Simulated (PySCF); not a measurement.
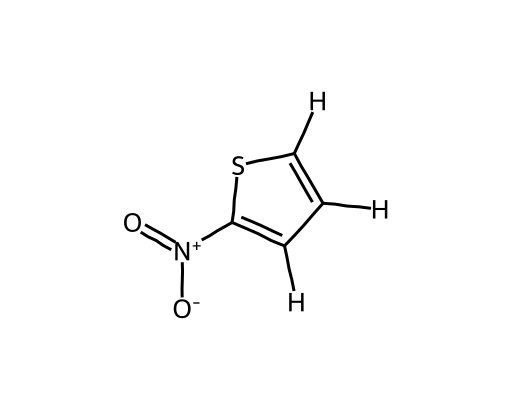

Skeletal drawing of a molecule.

Give its SMILES.

O=[N+]([O-])c1cccs1

What is the molecular formula?

C4H3NO2S.

The parts below concern this one geometry. Atoms keep their numbers from picture to picture. The computed structure is the end point of a PBE0-D3(BJ)/def2-SVP optimisation. No frequency run is at hand to confirm it as a minimum.

**Ring current**

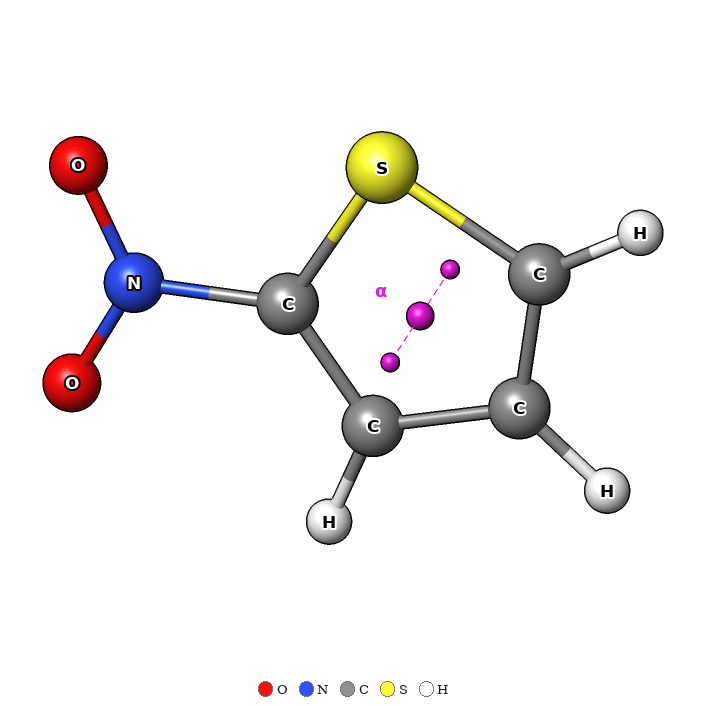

The small points mark where nucleus-independent chemical shifts (NICS) were computed: at the centre of each lettered ring and 1 Å above and below it. No frequency run is at hand to confirm it as a minimum. Properties computed with GIAO PBE0/pcSseg-0 NMR shielding, non-relativistic, gas phase (PySCF 2.14.0).

Give NICS(0), NICS(1) and the out-of-plane component NICS(1)zz for each ring (means of the two sides).

```
ring  members  NICS(0)  NICS(1)  NICS(1)zz
   α      C4S    −12.5    −11.5      −22.8
```

Values in ppm.

What do the values say about the ring currents?

Ring α: diatropic, as in an aromatic ring. NICS is one index among several.

**Charges**

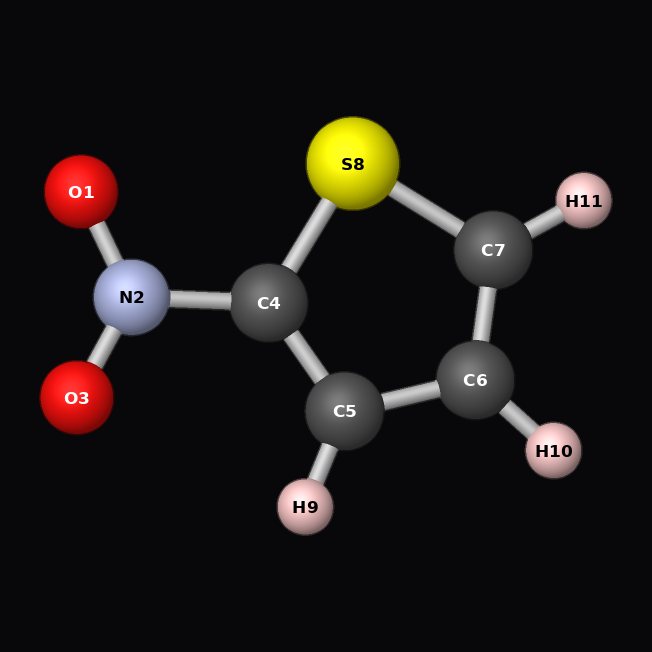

The questions are on ESP-fitted charges. No frequency run is at hand to confirm it as a minimum. Level of theory: PBE0/pcSseg-0, gas phase (PySCF 2.14.0).

Which atom carries the highest charge (most positive or least negative)?

N2 (0.96 e).

And the lowest?

O3 (−0.50 e).

Give the ESP-fitted charges atom by atom.

```tsv
atom	value (e)
O1	−0.48
N2	0.96
O3	−0.50
C4	−0.19
C5	−0.01
C6	−0.33
C7	−0.10
S8	0.06
H9	0.17
H10	0.22
H11	0.20
```

**Electronic properties**

No frequency run is at hand to confirm it as a minimum. Properties computed with PBE0/pcSseg-0, gas phase (PySCF 2.14.0).

What does the calculation give?

- dipole moment: 5.10 D
- HOMO energy (Kohn–Sham orbital): −8.26 eV
- LUMO energy (Kohn–Sham orbital): −2.87 eV
- HOMO–LUMO gap: 5.39 eV

Wall times with 11 atoms in the input: PBE0/pcSseg-0 NMR shielding, 11 s; PBE0-D3(BJ)/def2-SVP geometry optimisation, 2 min. They ran on one thread of Intel Xeon Platinum 8259CL. Each time covers all that its run computed. The hosts were shared with other jobs.
